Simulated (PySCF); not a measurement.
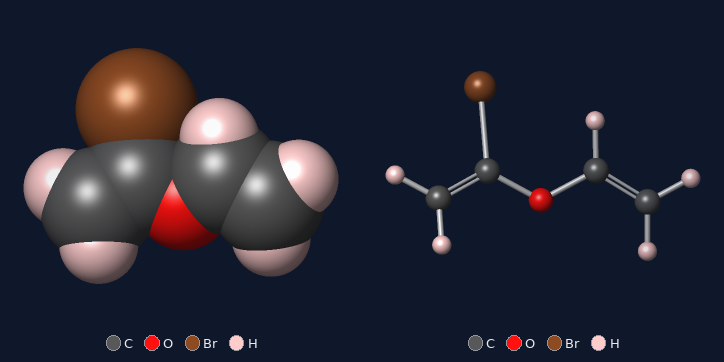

Both panels show the same species.

The geometry was computed by an optimisation with GFN2-xTB. No frequency run is at hand to confirm it as a minimum.

> Count the atoms of each element.

C4H5BrO, 11 atoms: 4 carbon, 5 hydrogen, 1 bromine and 1 oxygen.

> Count the bonded pairs by element.

5 C–H, 2 C–C, 2 C–O, 1 C–Br.

The parts below concern this one geometry. Atoms keep their numbers from picture to picture.

Symmetry

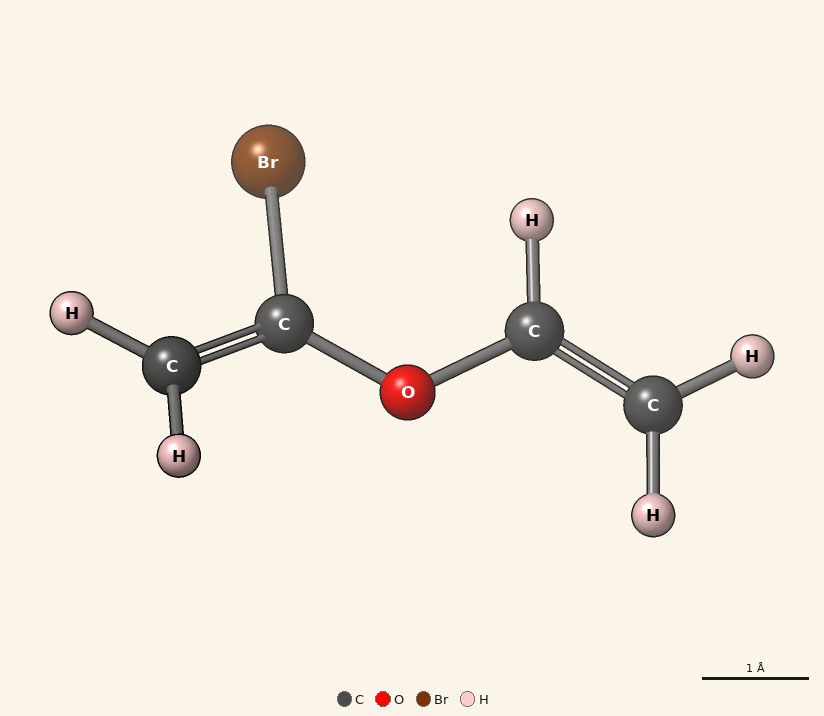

Depth is shown by fading: the farther an atom, the more it takes the colour of the background. No frequency run is at hand to confirm it as a minimum. Masses are those of the most abundant isotopes; constants are for the rigid equilibrium geometry.

> What kind of rotor is it, and what are its rotational constants in cm⁻¹?

An asymmetric top (C1): A = 0.132, B = 0.0490, C = 0.0360 cm⁻¹. Ray's parameter κ is −0.73, nearer the prolate limit.

Polarisability

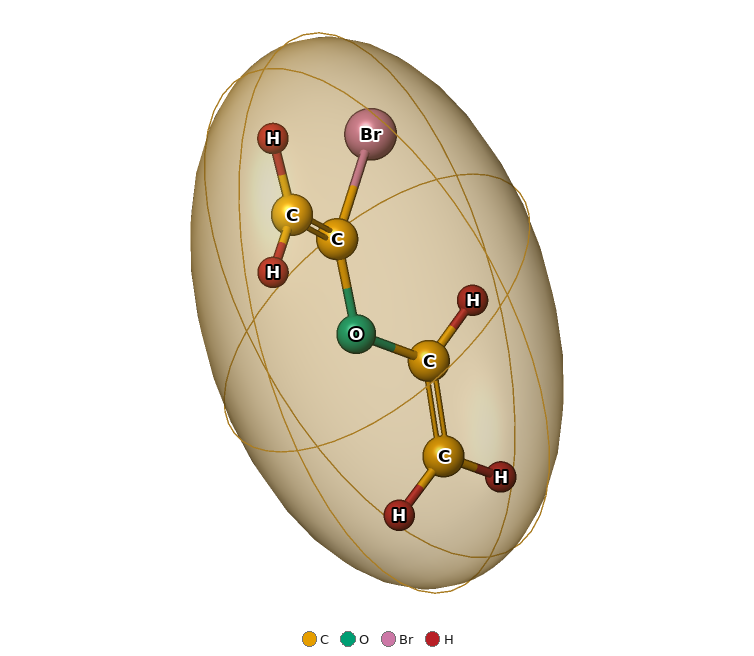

The ellipsoid shows the static dipole polarisability: its half-axes are proportional to the principal values. No frequency run is at hand to confirm it as a minimum. Computed with PBE0/def2-SVPD (PySCF 2.14.0).

> Give the principal values, the mean and the anisotropy.

Principal values 52.0, 81.8, 104.6 bohr³; mean 79.5 bohr³ (11.78 Å³); anisotropy 45.7 bohr³, so the longest axis is 2.01 times the shortest.

Excitation

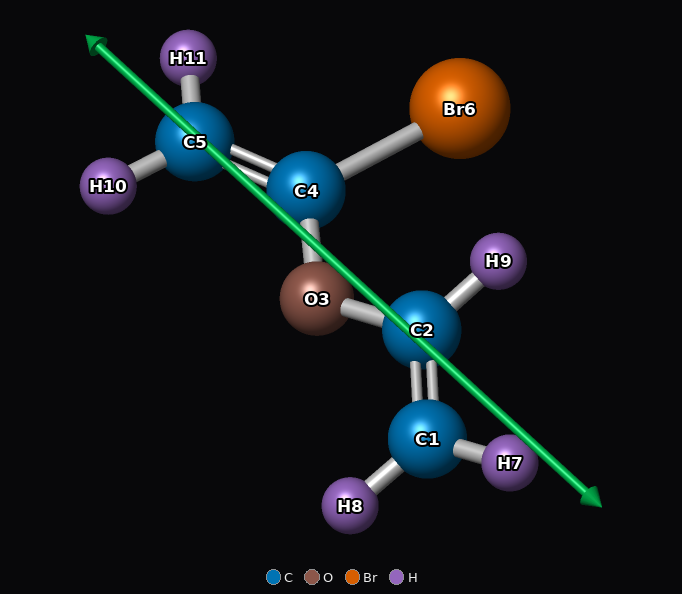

The double arrow shows the direction of the transition dipole to excited singlet state 2 (its length means nothing). No frequency run is at hand to confirm it as a minimum. Properties computed with TDDFT PBE0/def2-SVPD, vertical, gas phase, core orbitals frozen in the response (PySCF 2.14.0).

> How is the transition polarised?

Close to the long direction C1···C5.

> Give its energy, strength and character.

5.92 eV (210 nm), oscillator strength 0.34, mainly HOMO → LUMO+1 (weight 0.89); transition dipole 3.92 D.

Charges

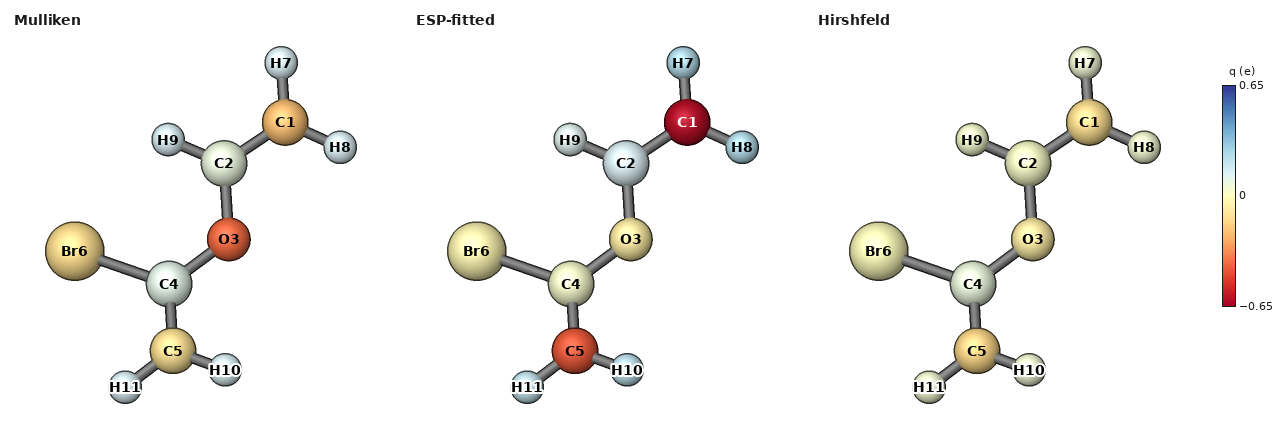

Atomic charges of one calculation by 3 schemes, on one colour scale. No frequency run is at hand to confirm it as a minimum. Computed with PBE0/pcSseg-1 (PySCF 2.14.0).

> Which scheme gives the most polar picture (largest mean size of the charges)?

The ESP-fitted charges are the largest in size here, and the Hirshfeld charges the smallest.

> On which atom do the schemes disagree most?

On C1 (from −0.61 to −0.13 e).

List the charges (e), one line for each set of equivalent atoms.

| atom | Mulliken | ESP-fitted | Hirshfeld |
| --- | --- | --- | --- |
| C1 | −0.20 | −0.61 | −0.13 |
| C2 | 0.07 | 0.13 | 0.02 |
| O3 | −0.40 | −0.07 | −0.07 |
| C4 | 0.10 | 0.03 | 0.07 |
| C5 | −0.11 | −0.43 | −0.14 |
| Br6 | −0.13 | −0.03 | −0.01 |
| H7 | 0.13 | 0.24 | 0.06 |
| H8 | 0.13 | 0.23 | 0.05 |
| H9 | 0.14 | 0.11 | 0.04 |
| H10 | 0.14 | 0.21 | 0.06 |
| H11 | 0.14 | 0.19 | 0.05 |

Mulliken values depend strongly on the basis set and can even reverse the polarity of a bond. The geometry is semi-empirical. Around Br such bond lengths and angles can be off by a tenth of an ångström or more and by several degrees, and values that hang on the shape move with them.

Wall-clock times with 11 atoms in the input: PBE0/pcSseg-1 NMR shielding, 12 s; TDDFT PBE0/def2-SVPD, 17 s. They ran on one thread of Arm Neoverse V2. This isn't a like-for-like benchmark. The hosts were shared with other jobs.
